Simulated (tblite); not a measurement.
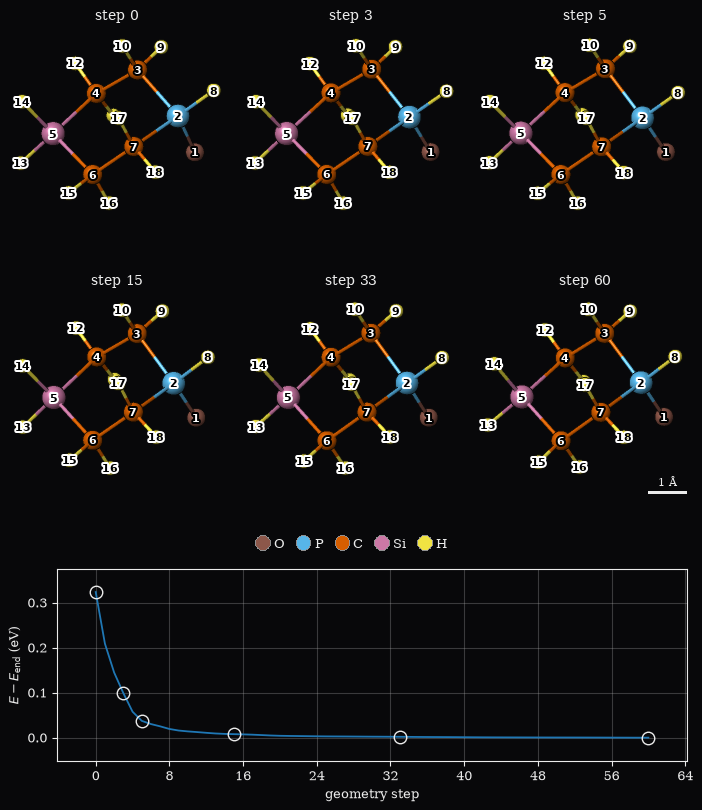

Frames of a relaxation of C$_{4}$H$_{11}$OPSi, marked on the history of the run. A ball-and-stick model, seen from a free direction.

These are results of tblite 0.8.0, GFN2-xTB geometry optimisation, gas phase, not measurements. 

> Describe the path.

Over 60 geometry steps the energy falls by 0.324 eV. An H atom moves most after the best rigid fit: 0.18 Å. By element the largest moves are H 0.18 Å, P 0.15 Å, Si 0.07 Å, C 0.06 Å, O 0.04 Å. Some distances before and after: P–Si 3.475 → 3.293 Å, O–P 1.500 → 1.465 Å, C–Si 1.871 → 1.901 Å, C–P 1.850 → 1.829 Å. Among the angles between lasting bonds that change: P–C–C 114.3° → 107.6°, O–P–C 108.2° → 114.2°, C–P–C 101.0° → 106.8°. Cost: 0.42 s on 1 thread of Arm Neoverse V1, with other jobs on the host. From step 0 to 3: the P atom moves most (0.09 Å), energy −0.225 eV. From step 3 to 5: an H atom moves most (0.09 Å), energy −0.062 eV. From step 5 to 15: an H atom moves most (0.06 Å), energy −0.030 eV. From step 15 to 33: an H atom moves most (0.08 Å), energy −0.006 eV. From step 33 to 60: an H atom moves most (0.08 Å), energy −0.002 eV.

```json
{"step": "0", "E − E(0), eV": "0.0000"}
{"step": "1", "E − E(0), eV": "-0.1147"}
{"step": "2", "E − E(0), eV": "-0.1789"}
{"step": "3", "E − E(0), eV": "-0.2246"}
{"step": "4", "E − E(0), eV": "-0.2660"}
{"step": "5", "E − E(0), eV": "-0.2862"}
{"step": "6", "E − E(0), eV": "-0.2934"}
{"step": "7", "E − E(0), eV": "-0.2985"}
{"step": "8", "E − E(0), eV": "-0.3043"}
{"step": "9", "E − E(0), eV": "-0.3078"}
{"step": "10", "E − E(0), eV": "-0.3097"}
{"step": "13", "E − E(0), eV": "-0.3143"}
{"step": "15", "E − E(0), eV": "-0.3158"}
{"step": "18", "E − E(0), eV": "-0.3178"}
{"step": "21", "E − E(0), eV": "-0.3198"}
{"step": "23", "E − E(0), eV": "-0.3203"}
{"step": "26", "E − E(0), eV": "-0.3209"}
{"step": "28", "E − E(0), eV": "-0.3211"}
{"step": "31", "E − E(0), eV": "-0.3215"}
{"step": "34", "E − E(0), eV": "-0.3219"}
{"step": "36", "E − E(0), eV": "-0.3221"}
{"step": "39", "E − E(0), eV": "-0.3224"}
{"step": "42", "E − E(0), eV": "-0.3228"}
{"step": "44", "E − E(0), eV": "-0.3230"}
{"step": "47", "E − E(0), eV": "-0.3231"}
{"step": "49", "E − E(0), eV": "-0.3232"}
{"step": "52", "E − E(0), eV": "-0.3232"}
{"step": "55", "E − E(0), eV": "-0.3234"}
{"step": "57", "E − E(0), eV": "-0.3235"}
{"step": "60", "E − E(0), eV": "-0.3236"}
```
